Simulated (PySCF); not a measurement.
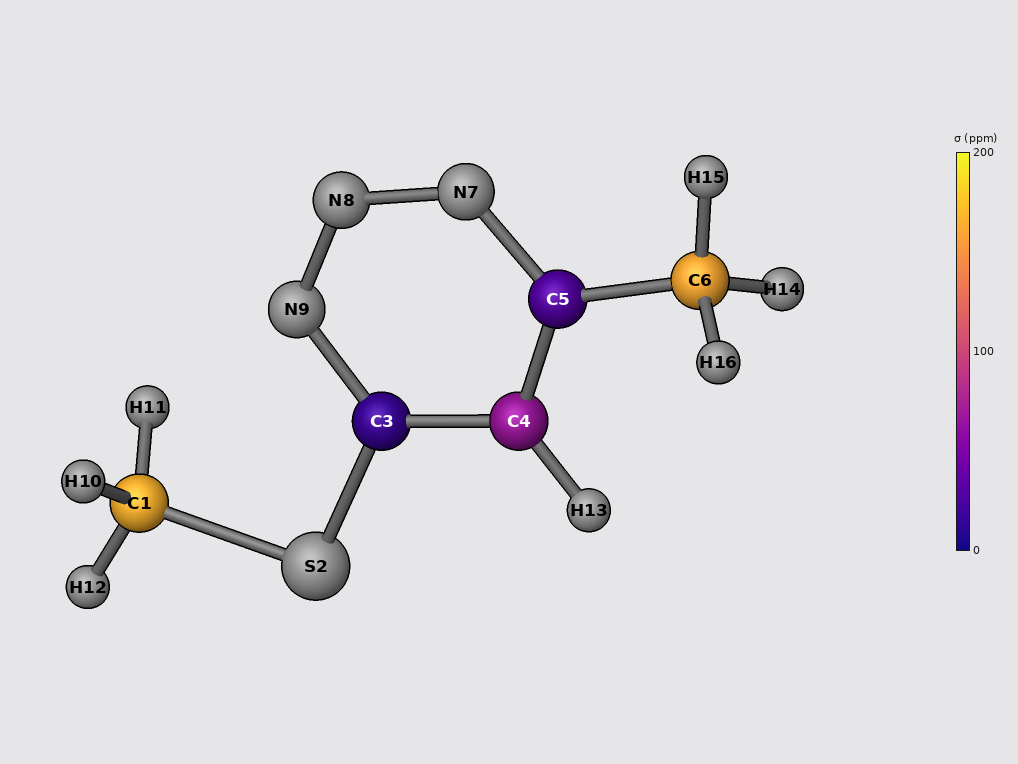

Atoms are coloured by their isotropic NMR shieldings (C only, the others grey). Geometry: an end point of a reaction path computed with GFN2-xTB. Method: GIAO PBE0/pcSseg-1 NMR shielding, non-relativistic, gas phase (PySCF 2.14.0).

Which C atom is the most shielded (lowest chemical shift)?

Answer. C1 (167.6 ppm).

Which C atom is the least shielded (highest chemical shift)?

Answer. C3 (16.6 ppm).

How wide is the range of C shifts?

Answer. 151.0 ppm.

List the isotropic NMR shieldings of the C atoms.

| atom | σ (ppm) |
| --- | --- |
| C1 | 167.6 |
| C3 | 16.6 |
| C4 | 66.9 |
| C5 | 28.8 |
| C6 | 163.2 |

The PBE0/pcSseg-1 NMR shielding run behind this (16 atoms in its input) needed 26 s (wall time) on one thread of AMD EPYC 7B13, with a peak memory of 0.86 GiB. The host was shared, so the time is rough.
